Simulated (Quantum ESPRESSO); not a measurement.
# Sc3SnB (Pm-3m): the Sn K absorption edge

What does one-electron theory with a core hole give for the Sn K edge of Sc3SnB (Pm-3m)?

Main program and level: Quantum ESPRESSO 7.5; X-ray absorption near-edge structure, plane-wave PAW LDA, one-electron final states by a Lanczos continued fraction.

**1. The starting structure**

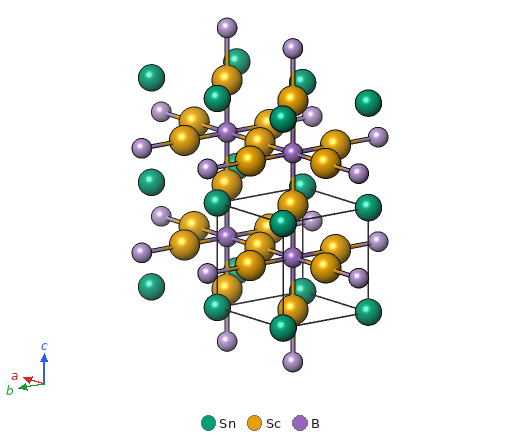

Start, viewed from a free direction; tin teal, scandium orange, boron purple. 2×1×2 cells are drawn. Some periodic images of atoms are drawn too.

**2. The field without a hole**

The ground state comes first: it tells whether the system has a gap, which decides how the excited electron is treated.

scf.in reads:

```
&control
   calculation='scf', prefix='x', pseudo_dir='../pp', outdir='tmp', tprnfor=.true.
/
&system
   ibrav=0, nat=5, ntyp=3, nbnd=31
   ecutwfc=50, ecutrho=450
   occupations='smearing', smearing='mv', degauss=0.015
/
&electrons
   conv_thr=5.0e-08, electron_maxstep=120
   mixing_beta=0.5
/
ATOMIC_SPECIES
Sn3 1.0 Sn.lda-dn-kjpaw.UPF
Sc 1.0 Sc.lda-spn-kjpaw.UPF
B 1.0 B.lda-n-kjpaw.UPF
CELL_PARAMETERS angstrom
  4.57100000 0.00000000 0.00000000
  0.00000000 4.57100000 0.00000000
  0.00000000 0.00000000 4.57100000
ATOMIC_POSITIONS crystal
Sn3  0.00000000 0.00000000 0.00000000
Sc   0.50000000 0.50000000 0.00000000
Sc   0.50000000 0.00000000 0.50000000
Sc   0.00000000 0.50000000 0.50000000
B    0.50000000 0.50000000 0.50000000
K_POINTS automatic
6 6 6 0 0 0
```

Sn.lda-dn-kjpaw.ld1.in reads:

```
&input
   title='Sn', zed=50., rel=1, iswitch=3, dft='PZ',
   config='[Kr] 5s2 5p2 4d10'
/
&inputp
   file_pseudopw='Sn.lda-dn-kjpaw.UPF', author='',
   lpaw=.true.,
   pseudotype=3,
   lloc=-1,
   rcloc=1.9,
   which_augfun='PSQ',
   rmatch_augfun_nc=.true.,
   nlcc=.true.,
   new_core_ps=.true.,
   rcore=1.2,
   tm=.true.,
   lgipaw_reconstruction=.true., use_paw_as_gipaw=.true.
/
6
5S  1  0  2.00  0.00  1.80  2.00  0.0
5S  1  0  0.00  3.00  1.80  2.00  0.0
5P  2  1  2.00  0.00  2.00  2.30  0.0
5P  2  1  0.00  6.00  2.00  2.30  0.0
4D  3  2 10.00  0.00  1.30  1.60  0.0
4D  3  2  0.00  4.50  1.30  1.60  0.0
```

Sc.lda-spn-kjpaw.ld1.in reads:

```
&input
   title='Sc', zed=21., rel=1, iswitch=3, dft='PZ',
   config='[Ar] 4s2 4p0 3d1'
/
&inputp
   file_pseudopw='Sc.lda-spn-kjpaw.UPF', author='',
   lpaw=.true.,
   pseudotype=3,
   lloc=-1,
   rcloc=1.2,
   which_augfun='PSQ',
   rmatch_augfun_nc=.true.,
   nlcc=.true.,
   new_core_ps=.true.,
   rcore=0.8,
   tm=.true.,
   lgipaw_reconstruction=.true., use_paw_as_gipaw=.true.
/
6
3S  1  0  2.00  0.00  0.90  1.30  0.0
4S  2  0  2.00  0.00  0.90  1.30  0.0
3P  2  1  6.00  0.00  0.90  1.45  0.0
4P  3  1  0.00  7.00  0.90  1.45  0.0
3D  3  2  1.00  0.00  1.00  1.50  0.0
3D  3  2  0.00  6.00  1.00  1.50  0.0
```

B.lda-n-kjpaw.ld1.in reads:

```
&input
   title='B', zed=5., rel=1, iswitch=3, dft='PZ',
   config='[He] 2s2 2p1'
/
&inputp
   file_pseudopw='B.lda-n-kjpaw.UPF', author='',
   lpaw=.true.,
   pseudotype=3,
   lloc=-1,
   rcloc=1.2,
   which_augfun='PSQ',
   rmatch_augfun_nc=.true.,
   nlcc=.true.,
   new_core_ps=.true.,
   rcore=0.9,
   tm=.true.,
   lgipaw_reconstruction=.true., use_paw_as_gipaw=.true.
/
4
2S  1  0  2.00  0.00  1.00  1.20  0.0
2S  1  0  0.00  3.00  1.00  1.20  0.0
2P  2  1  1.00  0.00  1.00  1.40  0.0
2P  2  1  0.00  1.50  1.00  1.40  0.0
```

Started as:

```console
$ OMP_NUM_THREADS=1 mpirun --oversubscribe --bind-to none -np 4 pw.x -nk 4 -in scf.in > scf.out
```

What it wrote:

```text
     [... banner and references ...]
using ibrav=0 with symmetry is DISCOURAGED, use correct ibrav instead

     G-vector sticks info
     --------------------

     Using Slab Decomposition

     bravais-lattice index     =            0
     lattice parameter (alat)  =       8.6379  a.u.
     unit-cell volume          =     644.5109 (a.u.)^3
     number of atoms/cell      =            5
     number of atomic types    =            3
     number of electrons       =        50.00
     number of Kohn-Sham states=           31
     kinetic-energy cutoff     =      50.0000  Ry
     charge density cutoff     =     450.0000  Ry
     scf convergence threshold =      5.0E-08
     mixing beta               =       0.5000
     number of iterations used =            8  plain     mixing
     Exchange-correlation= SLA  PZ   NOGX NOGC
                           (   1   1   0   0   0   0   0)

     celldm(1)=   8.637938  celldm(2)=   0.000000  celldm(3)=   0.000000
     celldm(4)=   0.000000  celldm(5)=   0.000000  celldm(6)=   0.000000

     crystal axes: (cart. coord. in units of alat)
               a(1) = (   1.000000   0.000000   0.000000 )
               a(2) = (   0.000000   1.000000   0.000000 )
               a(3) = (   0.000000   0.000000   1.000000 )

     reciprocal axes: (cart. coord. in units 2 pi/alat)
               b(1) = (  1.000000  0.000000  0.000000 )
               b(2) = (  0.000000  1.000000  0.000000 )
               b(3) = (  0.000000  0.000000  1.000000 )

     PseudoPot. #1 for Sn:     Pseudo is Projector augmented-wave + core cor, Zval = 14.0

     PseudoPot. #2 for Sc:     Pseudo is Projector augmented-wave + core cor, Zval = 11.0

     ../pp/B.lda-n-kjpaw.UPF
     Pseudo is Projector augmented-wave + core cor, Zval =  3.0
     Shape of augmentation charge: PSQ
     Using radial grid of 1059 points,  4 beta functions with:
                l(1) =   0
                l(2) =   0
                l(3) =   1
                l(4) =   1
     Q(r) pseudized with 0 coefficients

     atomic species   valence    mass     pseudopotential
     Sn3              14.00     1.00000     Sn( 1.00)
     Sc               11.00     1.00000     Sc( 1.00)
     B                 3.00     1.00000     B ( 1.00)

     48 Sym. Ops., with inversion, found

   Cartesian axes

     site n.     atom                  positions (alat units)
         1        Sn3    tau(   1) = (   0.0000000   0.0000000   0.0000000  )
         2        Sc     tau(   2) = (   0.5000000   0.5000000   0.0000000  )
         3        Sc     tau(   3) = (   0.5000000   0.0000000   0.5000000  )
         4        Sc     tau(   4) = (   0.0000000   0.5000000   0.5000000  )
         5        B      tau(   5) = (   0.5000000   0.5000000   0.5000000  )

     number of k points=    20  Marzari-Vanderbilt smearing, width (Ry)=  0.0150
                       cart. coord. in units 2pi/alat
        k(    1) = (   0.0000000   0.0000000   0.0000000), wk =   0.0092593
        k(    2) = (   0.0000000   0.0000000   0.1666667), wk =   0.0555556
        k(    3) = (   0.0000000   0.0000000   0.3333333), wk =   0.0555556
        k(    4) = (   0.0000000   0.0000000  -0.5000000), wk =   0.0277778
        k(    5) = (   0.0000000   0.1666667   0.1666667), wk =   0.1111111
[...]
k(   18) = (   0.3333333   0.3333333  -0.5000000), wk =   0.1111111
        k(   19) = (   0.3333333  -0.5000000  -0.5000000), wk =   0.0555556
        k(   20) = (  -0.5000000  -0.5000000  -0.5000000), wk =   0.0092593

     Dense  grid:   103959 G-vectors     FFT dimensions: (  60,  60,  60)

     Smooth grid:    30839 G-vectors     FFT dimensions: (  40,  40,  40)

     Initial potential from superposition of free atoms

     starting charge      49.9921, renormalised to      50.0000
     Starting wfcs are   43 randomized atomic wfcs
     Checking if some PAW data can be deallocated...

[...]
iteration # 27     ecut=    50.00 Ry     beta= 0.50
     Davidson diagonalization with overlap
     ethr =  8.03E-10,  avg # of iterations =  7.1

     total energy              =    -902.86152061 Ry
     estimated scf accuracy    <       0.00000017 Ry

     iteration # 28     ecut=    50.00 Ry     beta= 0.50
     Davidson diagonalization with overlap
     ethr =  3.37E-10,  avg # of iterations =  5.1

     End of self-consistent calculation

          k = 0.0000 0.0000 0.0000 (  3887 PWs)   bands (ev):

   -37.8841 -37.8086 -37.8086 -16.9593 -16.9593 -16.9593 -16.8218 -16.8218
   -16.8218 -16.5519 -16.5519 -16.5519  -9.8457  -9.8457  -9.8457  -9.8435
    -9.8435   2.1368   4.5221   9.8383   9.8383   9.8383  10.0646  10.0646
    10.6123  10.6123  10.6123  13.1373  13.1373  13.1374  13.1833

          k = 0.0000 0.0000 0.1667 (  3831 PWs)   bands (ev):

   -37.8796 -37.8130 -37.8085 -16.9480 -16.9480 -16.9446 -16.8258 -16.8258
   -16.8234 -16.5706 -16.5596 -16.5596  -9.8455  -9.8446  -9.8446  -9.8425
[...]
10.4563  10.6916  10.7182  11.9143  13.0013  13.0013  13.0379

          k = 0.0000 0.0000 0.3333 (  3864 PWs)   bands (ev):

[...]
10.2157  10.7836  10.8815  11.8711  12.7201  13.0632  13.0632

          k = 0.0000 0.0000-0.5000 (  3868 PWs)   bands (ev):

[...]
10.1189  11.0023  11.1626  12.2410  12.5374  13.1008  13.1009

          k = 0.0000 0.1667 0.1667 (  3860 PWs)   bands (ev):

[...]
10.6788  10.7400  10.8659  12.3573  12.5059  12.7145  13.2976

          k = 0.0000 0.1667 0.3333 (  3866 PWs)   bands (ev):

[...]
k = 0.0000 0.1667-0.5000 (  3858 PWs)   bands (ev):

[...]
k = 0.0000 0.3333 0.3333 (  3826 PWs)   bands (ev):

[...]
k = 0.0000 0.3333-0.5000 (  3838 PWs)   bands (ev):

[...]
k = 0.0000-0.5000-0.5000 (  3836 PWs)   bands (ev):

[...]
k = 0.1667 0.1667 0.1667 (  3845 PWs)   bands (ev):

[...]
k = 0.1667 0.1667 0.3333 (  3835 PWs)   bands (ev):

[...]
k = 0.1667 0.1667-0.5000 (  3850 PWs)   bands (ev):

[...]
k = 0.1667 0.3333 0.3333 (  3840 PWs)   bands (ev):

[...]
k = 0.1667 0.3333-0.5000 (  3852 PWs)   bands (ev):

[...]
k = 0.1667-0.5000-0.5000 (  3844 PWs)   bands (ev):

[...]
k = 0.3333 0.3333 0.3333 (  3872 PWs)   bands (ev):

[...]
k = 0.3333 0.3333-0.5000 (  3862 PWs)   bands (ev):

[...]
9.2859  12.0672  12.1131  12.3308  12.3821  12.4158  12.6411

          k = 0.3333-0.5000-0.5000 (  3844 PWs)   bands (ev):

[...]
9.0425  12.2194  12.2194  12.2581  12.2763  12.2763  12.4136

          k =-0.5000-0.5000-0.5000 (  3840 PWs)   bands (ev):

   -37.8334 -37.8334 -37.8334 -16.9902 -16.9902 -16.9902 -16.9575 -16.7189
   -16.7189 -16.7189 -16.4725 -16.4725  -9.8485  -9.8485  -9.8485  -9.8312
    -9.8312   3.8435   6.3447   7.7714   7.7714   7.7714   8.8377   8.8377
     8.8377  12.1381  12.1381  12.1381  12.2899  12.2900  12.2901

     the Fermi energy is    10.6310 ev

!    total energy              =    -902.86152065 Ry
     total all-electron energy =    -16968.555360 Ry
     estimated scf accuracy    <          2.9E-09 Ry
     smearing contrib. (-TS)   =       0.00060943 Ry
     internal energy E=F+TS    =    -902.86213008 Ry

     The total energy is F=E-TS. E is the sum of the following terms:
     one-electron contribution =    -140.81739471 Ry
     hartree contribution      =      94.68404674 Ry
     xc contribution           =    -102.47105951 Ry
     ewald contribution        =    -307.83998191 Ry
     one-center paw contrib.   =    -446.41774068 Ry

     convergence has been achieved in  28 iterations

     Forces acting on atoms (cartesian axes, Ry/au):

     atom    1 type  1   force =     0.00000000    0.00000000    0.00000000
     atom    2 type  2   force =     0.00000000    0.00000000    0.00000000
     atom    3 type  2   force =     0.00000000    0.00000000    0.00000000
     atom    4 type  2   force =     0.00000000    0.00000000    0.00000000
     atom    5 type  3   force =     0.00000000    0.00000000    0.00000000

     Total force =     0.000000     Total SCF correction =     0.000000

     XML data file, charge density, pseudopotentials, collected wavefunctions

=------------------------------------------------------------------------------=
   JOB DONE.
=------------------------------------------------------------------------------=
```

The job ended after 51 s (4 MPI ranks of Intel Xeon Platinum 8259CL at 2.50GHz (Skylake/Cascade Lake), shared host; peak memory 0.2 GiB).

Absorbing atoms carry a label of their own (element plus a letter or digit), as the spectrum program needs them as separate species.

The mesh shows no gap, so the system is treated as a metal and the core electron is put at the Fermi level (neutral cell).

**3. Spectrum without a core hole, Sn atom 1**

This cheap baseline ignores the attraction of the hole: it shows the absorber's empty states as they are in the ground state.

The absorber has 12 Sc at 3.23 Å (cuboctahedral, site symmetry m-3m).

xspectra.in reads:

```
&input_xspectra
   calculation='xanes_dipole', edge='K'
   prefix='x', outdir='tmp', xiabs=1, xe0=10.631
   xonly_plot=.false., x_save_file='xanes.sav'
   xniter=3000, xcheck_conv=20, xerror=0.005
   xcoordcrys=.false., xepsilon(1)=1, xepsilon(2)=0, xepsilon(3)=0
/
&plot
   xnepoint=501, xemin=-10, xemax=70, terminator=.true., cut_occ_states=.true.
   xgamma=0.4
/
&pseudos
   filecore='../Sn.wfc'
/
&cut_occ
   cut_desmooth=0.1, cut_stepl=0.05, cut_stepu=0.05, cut_ierror=1e-5
/
5 5 5 0 0 0
```

Started as:

```console
$ OMP_NUM_THREADS=1 mpirun --oversubscribe --bind-to none -np 4 xspectra.x -nk 4 -in xspectra.in > xspectra.out
```

What it wrote:

```text
     [... banner and references ...]
Reading input_file

     calculation: xanes_dipole

     xepsilon  [cartesian coordinates]:   1.000000   0.000000   0.000000

     xonly_plot: FALSE
        => complete calculation: Lanczos + spectrum plot

     filecore (core-wavefunction file): ../Sn.wfc

     main plot parameters:
        cut_occ_states: TRUE
        gamma_mode:  constant
        -> using xgamma [eV]:  0.40
        xemin [eV]: -10.00
        xemax [eV]:  70.00
        xnepoint:  501
        xe0 [eV]:  10.631000 (energy zero read in input file)

[...]
x_save_file name:
     ->  xanes.sav
     x_save_file version:  2

     ... End STEP 1 ...

     ... Begin STEP 2 ...

     The spectrum is calculated using the following parameters:
        xe0 [eV]:   10.6310
        the occupied states are elimintate from the spectrum
        xemin [eV]: -10.00
        xemax [eV]:  70.00
        xnepoint:  501
        constant broadening parameter [eV]:    0.400
        Core level energy [eV]: -0.2920E+05
         (from electron binding energy of neutral atoms in X-ray data booklet)

     Cross-section successfully written in xanes.dat

     ... End STEP 2 ...

                                END JOB XSpectra
```

Elapsed: 59 s, on 4 MPI ranks; peak memory 0.16 GiB.

The core hole lives too briefly for so narrow a line (tabulated full width 8.5 eV). The run keeps xgamma small, and the tables are broadened afterwards: Lorentzian half width 4.25 eV (not a setting of the program: the run's 0.4 eV curve was folded afterwards with a further Lorentzian).

The Sn K spectrum, Sn atom 1, no core hole (energy from the energy zero of the input (xe0, at the border of filled and empty states); intensity scaled to a mean of 1 over the first 20 eV; folded afterwards to Lorentzian half width 4.25 eV; the points at xe0, where the cut of filled states can leave a spike, are interpolated):

```csv
E (eV),intensity
-2.0,0.32
-0.5,0.42
1.0,0.55
2.5,0.70
4.0,0.87
5.5,1.00
7.0,1.09
8.5,1.15
10.0,1.17
11.5,1.17
13.0,1.14
14.5,1.08
16.0,1.04
17.5,1.04
19.0,1.07
20.5,1.13
22.0,1.20
23.5,1.25
25.0,1.29
26.5,1.29
28.0,1.27
29.5,1.24
31.0,1.20
```

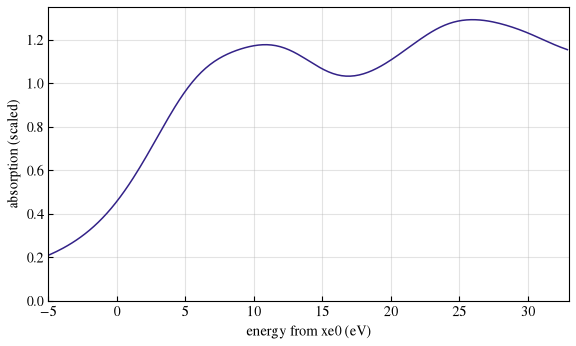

The Sn K edge, Sn atom 1, no core hole: main maxima at 10.8 and 26.0 eV.

Main maxima below 30 eV (height): 10.8 eV (1.18) and 26.0 eV (1.29). A K edge sees empty p states on the absorber.

**4. Supercell without a hole, the energy reference**

The photon energy needs a difference of total energies, so the cell and mesh of the coming hole run are first run without a hole.

scf.in reads:

```
&control
   calculation='scf', prefix='x', pseudo_dir='../pp', outdir='tmp', tprnfor=.true.
/
&system
   ibrav=0, nat=10, ntyp=3, nbnd=62
   ecutwfc=50, ecutrho=450
   occupations='smearing', smearing='mv', degauss=0.015
/
&electrons
   conv_thr=1.0e-07, electron_maxstep=120
   mixing_beta=0.5
/
ATOMIC_SPECIES
Sn 1.0 Sn.lda-dn-kjpaw.UPF
Sc 1.0 Sc.lda-spn-kjpaw.UPF
B 1.0 B.lda-n-kjpaw.UPF
CELL_PARAMETERS angstrom
  4.57100000 0.00000000 4.57100000
  0.00000000 4.57100000 4.57100000
  -4.57100000 0.00000000 4.57100000
ATOMIC_POSITIONS crystal
Sn   0.00000000 0.00000000 0.00000000
Sn   0.50000000 0.00000000 0.50000000
Sc   0.00000000 0.50000000 0.50000000
Sc   0.50000000 0.50000000 0.00000000
Sc   0.50000000 0.00000000 0.00000000
Sc   0.00000000 0.00000000 0.50000000
Sc   0.00000000 0.50000000 0.00000000
Sc   0.50000000 0.50000000 0.50000000
B    0.25000000 0.50000000 0.75000000
B    0.75000000 0.50000000 0.25000000
K_POINTS automatic
6 6 6 0 0 0
```

Started as:

```console
$ OMP_NUM_THREADS=1 mpirun --oversubscribe --bind-to none -np 4 pw.x -nk 4 -in scf.in > scf.out
```

What it wrote:

```text
     [... banner and references ...]
[banner, memory and clock lines left out]
Found identity + ( -0.5000  0.0000 -0.5000) symmetry
     This is a supercell, fractional translations are disabled
     using ibrav=0 with symmetry is DISCOURAGED, use correct ibrav instead

     G-vector sticks info

     bravais-lattice index     =            0
     lattice parameter (alat)  =      12.2159  a.u.
     unit-cell volume          =    1289.0218 (a.u.)^3
[...]
atom    1 type  1   force =     0.00000000   -0.00000000    0.00000000
     atom    2 type  1   force =    -0.00000000   -0.00000000    0.00000000
     atom    3 type  2   force =     0.00000000   -0.00000000    0.00000000
[...]
atom    9 type  3   force =    -0.00000000    0.00000000    0.00000000
     atom   10 type  3   force =     0.00000000   -0.00000000   -0.00000000

     Total force =     0.000000     Total SCF correction =     0.000000

     XML data file, charge density, pseudopotentials, collected wavefunctions
[key lines of the parts left out:]
!    total energy              =   -1805.72160993 Ry
the Fermi energy is    10.6199 ev
convergence has been achieved in  24 iterations
```

Run time: 2.6 min. Hardware: 4 MPI ranks; peak memory 0.39 GiB.

Reference energy: -461737.894 eV with the cores included.

(Part 1 of 4 ends here.)

[Banner, clock and machine lines of the logs are left out without a mark of their own.]

[Logs are printed without paths, hosts, clocks, repeated set-up lines and the standing remarks that a program may print on its own settings, such as how far it seeks lower states.]

[Hosts, paths, dates, database ids (printed as entryN), source tags and the programs' standing remarks are cut or masked in the printed files.]

[Lists of maxima count a maximum above −3 eV only where it reaches 4 % of the highest in the window and stands out from its surroundings by 2 % of it (1.5 % where it reaches 55 %); shoulders and weaker maxima are passed over, and of the rest the first, up to two pre-edge ones and the few strongest are named.]
